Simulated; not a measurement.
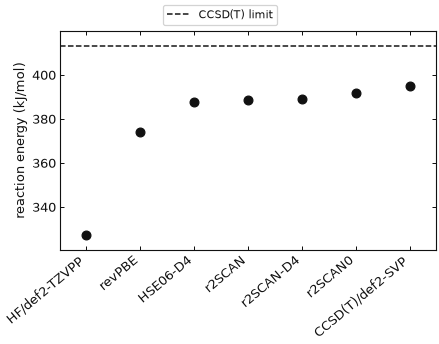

Electronic reaction energy of C₂H₈OSi (CC[SiH2]O) → H ([H]) [doublet] + C₂H₇OSi (CC[SiH]O) [doublet] (SMILES in brackets) at several levels (functionals in def2-TZVPP unless a basis is named), isolated molecules at PBE0-D4 triple-zeta geometries, minima by their frequencies, no zero-point or thermal terms. The line is frozen-core CCSD(T) at the basis limit (MP2 extrapolated from triple and quadruple zeta, plus CCSD(T) less MP2 in a smaller set). No dispersion term is added to revPBE, r2SCAN and r2SCAN0. The distance of CCSD(T)/def2-SVP to the limit includes basis error. The limit lies 6.3 kJ/mol from CCSD(T)/def2-TZVPP, so the line itself is uncertain by a part of that.

### What range do the values span, the line included?

From 327.4 kJ/mol (HF/def2-TZVPP) to 413.1 kJ/mol (CCSD(T) limit).

### Give the values.

| level | kJ/mol | less CCSD(T) limit |
| --- | --- | --- |
| HF/def2-TZVPP | 327.4 | −85.7 |
| revPBE | 374.3 | −38.8 |
| HSE06-D4 | 387.9 | −25.2 |
| r2SCAN | 388.7 | −24.4 |
| r2SCAN-D4 | 389.2 | −23.9 |
| r2SCAN0 | 391.8 | −21.3 |
| CCSD(T)/def2-SVP | 394.9 | −18.2 |
| CCSD(T) limit | 413.1 | 0.0 |

Caveats: one conformer of each flexible molecule.
